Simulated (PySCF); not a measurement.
**Spin–spin coupling calculation of C₂H₉GeNS**

The run: spin–spin coupling calculation of C₂H₉GeNS, SMILES C[NH][GeH2][S]C. Method and program: PBE0/cc-pVDZ indirect spin-spin coupling, non-relativistic, IEF-PCM water (PySCF 2.14.0).

The geometry comes from this level: GFN2-xTB. It belongs to a series of runs on one base structure; here: solvent water; PBE0/cc-pVDZ; grid level 3.

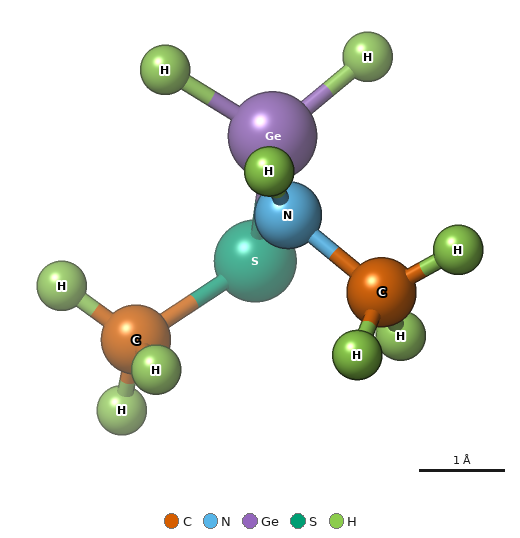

*The input geometry (ball-and-stick view, seen at a tilt). Sticks mark near contacts.*

Bond lengths as drawn: C–H 1.08 to 1.09 Å, C–N 1.45 Å, C–S 1.83 Å, Ge–H 1.51 to 1.52 Å, Ge–N 1.83 Å, Ge–S 2.20 Å and H–N 1.01 Å.

The input:
```
{"job": {"kind": "j", "xc": "PBE0", "basis": "cc-pVDZ", "solvent": "water", "grid": 3}, "charge": 0, "multiplicity": 1}
C     -1.687138     1.063055    -0.160211
N     -0.942270     0.234241     0.775029
Ge    -0.271213    -1.401564     0.316162
S      1.159015    -1.065705    -1.327140
C      2.227139     0.159775    -0.495965
H     -1.242036     0.957339    -1.149595
H     -2.744869     0.790021    -0.231861
H     -1.619521     2.110791     0.140456
H     -1.344362     0.283988     1.700684
H     -1.255586    -2.457390    -0.156552
H      0.406813    -1.854954     1.589241
H      1.626386     0.997784    -0.156163
H      2.736192    -0.308154     0.341691
H      2.950774     0.490301    -1.232832
```

The first line tells a small driver script what to run in PySCF; the rest is the geometry in Å.

Machine: 1 CPU thread, shared host.

Command:
```bash
OMP_NUM_THREADS=1 python <driver script> task.json out
```

The program's output:
```
coarse grid: 51464 points
cycle   1  E = -2610.9641958616  dE = -2.728e-01  |g| = 4.045e-01  |ddm| = 6.409e+00
cycle   2  E = -2610.9420055791  dE =  2.219e-02  |g| = 5.130e-01  |ddm| = 1.778e+00
cycle   3  E = -2611.0042950875  dE = -6.229e-02  |g| = 6.911e-02  |ddm| = 9.089e-01
cycle   4  E = -2611.0053218049  dE = -1.027e-03  |g| = 2.023e-02  |ddm| = 1.500e-01
cycle   5  E = -2611.0054283536  dE = -1.065e-04  |g| = 3.818e-03  |ddm| = 5.223e-02
cycle   6  E = -2611.0054323199  dE = -3.966e-06  |g| = 9.109e-04  |ddm| = 7.026e-03
final grid: 169936 points
cycle   7  E = -2611.0054600899  dE =  3.319e-08  |g| = 1.068e-03  |ddm| = 3.996e-03
cycle   8  E = -2611.0054599422  dE =  1.476e-07  |g| = 1.308e-03  |ddm| = 4.212e-03
cycle   9  E = -2611.0054604009  dE = -4.587e-07  |g| = 5.955e-05  |ddm| = 2.272e-03
cycle  10  E = -2611.0054604019  dE = -9.500e-10  |g| = 1.219e-05  |ddm| = 1.373e-04
```

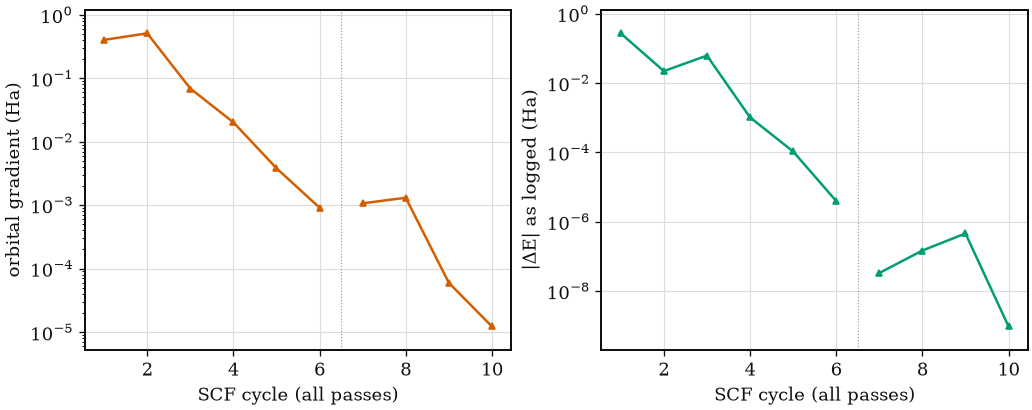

*Convergence of the self-consistent field: orbital gradient and size of the energy change against the SCF cycle. The dotted line marks the change from a coarse to the final integration grid.*

The first 6 cycles use a coarse grid, the final grid takes over at cycle 7, and the field converges after 10 cycles in all.

```
converged SCF energy = -2611.0054604019

Indirect spin-spin couplings (Hz)
  i      j    bonds     total        FC       PSO       DSO        SD
  0 C    1 N    1    -12.356   -11.535    -0.159    -0.120    -0.543
  0 C    3 S    3      0.148     0.136     0.014    -0.003         -
  0 C    5 H    1    131.004   129.647     0.437     0.921         -
  0 C    6 H    1    132.539   131.232     0.483     0.824         -
  0 C    7 H    1    134.877   133.623     0.458     0.796         -
  0 C    8 H    2     -0.594    -0.796     0.447    -0.245         -
  0 C    9 H    3     -0.286    -0.117     0.071    -0.240         -
  0 C   10 H    3      4.092     4.655     0.161    -0.724         -
  0 C   11 H    5      0.215     0.050    -0.113     0.278         -
  1 N    3 S    2     -0.759    -0.522    -0.126     0.006    -0.116
  1 N    4 C    3     -1.061    -1.079     0.036    -0.016    -0.002
  1 N    5 H    2     -0.499    -0.168    -0.226    -0.073    -0.032
  1 N    6 H    2      0.111     0.313    -0.210     0.001     0.007
  1 N    7 H    2     -2.412    -2.168    -0.229    -0.018     0.002
  1 N    8 H    1    -73.286   -70.185    -2.297    -0.594    -0.211
  1 N    9 H    2     -0.402    -0.776    -0.019     0.362     0.031
  1 N   10 H    2     -8.049    -8.258     0.030     0.155     0.024
  3 S    4 C    1     -7.619    -9.467     1.800     0.048         -
  3 S    8 H    3      0.417     0.560     0.049    -0.192         -
  3 S    9 H    2     10.233    10.428    -0.069    -0.126         -
  3 S   10 H    2      0.379     0.599    -0.050    -0.171         -
  3 S   11 H    2     -0.455    -0.845     0.386     0.003         -
  3 S   12 H    2     -0.405    -0.698     0.299    -0.005         -
  3 S   13 H    2      3.643     3.120     0.529    -0.006         -
  4 C    9 H    3      2.010     2.669     0.110    -0.770         -
  4 C   10 H    3      1.348     1.320     0.010     0.018         -
  4 C   11 H    1    139.236   137.984     0.372     0.880         -
  4 C   12 H    1    137.944   136.668     0.438     0.838         -
  4 C   13 H    1    137.620   136.382     0.465     0.773         -
  5 H    6 H    2    -10.460   -10.499     1.986    -1.947         -
  5 H    7 H    2    -11.618   -11.537     1.996    -2.077         -
  5 H    8 H    3      9.825    10.433     2.584    -3.192         -
  5 H    9 H    4     -0.482     0.059     0.051    -0.591         -
  5 H   10 H    4     -2.375     0.163     0.620    -3.157         -
  5 H   11 H    6      0.857     0.014    -0.936     1.779         -
  5 H   12 H    6     -0.310    -0.008     0.398    -0.699         -
  6 H    7 H    2     -8.293    -8.056     2.089    -2.326         -
  6 H    8 H    3      1.504     1.124     0.723    -0.342         -
  6 H    9 H    4      0.918     0.723    -0.064     0.259         -
  6 H   10 H    4     -2.083    -0.372     0.665    -2.375         -
  6 H   12 H    6     -0.558     0.003     0.687    -1.247         -
  6 H   13 H    6     -0.395     0.011     0.643    -1.049         -
  7 H    8 H    3      1.532     1.190     0.766    -0.425         -
  7 H    9 H    4     -0.573     0.475     0.854    -1.902         -
  7 H   10 H    4     -0.394     0.729     0.749    -1.872         -
  7 H   11 H    6      0.523    -0.001    -0.565     1.089         -
  7 H   12 H    6     -0.183     0.001     0.413    -0.598         -
  8 H    9 H    3     -3.238    -1.434     0.622    -2.426         -
  8 H   10 H    3      0.148    -0.134    -0.060     0.343         -
  8 H   11 H    5      0.168     0.072     0.364    -0.269         -
  8 H   12 H    5     -0.333    -0.011     0.416    -0.737         -
  8 H   13 H    5     -0.564     0.014     0.857    -1.435         -
  9 H   10 H    2     12.684    16.640     0.498    -4.455         -
  9 H   11 H    4     -2.621    -0.057     0.459    -3.023         -
  9 H   12 H    4     -2.526    -0.203     0.418    -2.741         -
  9 H   13 H    4      1.328     2.983     0.671    -2.326         -
 10 H   11 H    4     -0.211     0.031     0.055    -0.297         -
 10 H   12 H    4      1.437     0.312    -0.562     1.688         -
 10 H   13 H    4     -0.932    -0.334     0.676    -1.275         -
 11 H   12 H    2     -8.803    -8.967     2.187    -2.022         -
 11 H   13 H    2    -10.619   -10.615     2.237    -2.242         -
 12 H   13 H    2    -10.585   -10.543     2.294    -2.336         -
```

Results in brief:

| quantity | value |
| --- | --- |
| outcome | converged |
| total energy | −2611.005460 hartree |
| HOMO | −6.42 eV |
| LUMO | 0.92 eV |
| dipole moment | 2.58 D |
| wall time | 25 s |
| peak memory | 0.81 GiB |

Settings chosen away from the usual ones: solvent water; PBE0/cc-pVDZ; grid level 3. Spin–orbit coupling is left out, which matters for the heavy atoms.

Hardware used: one thread of Arm Neoverse V2. The machine was shared with other jobs.
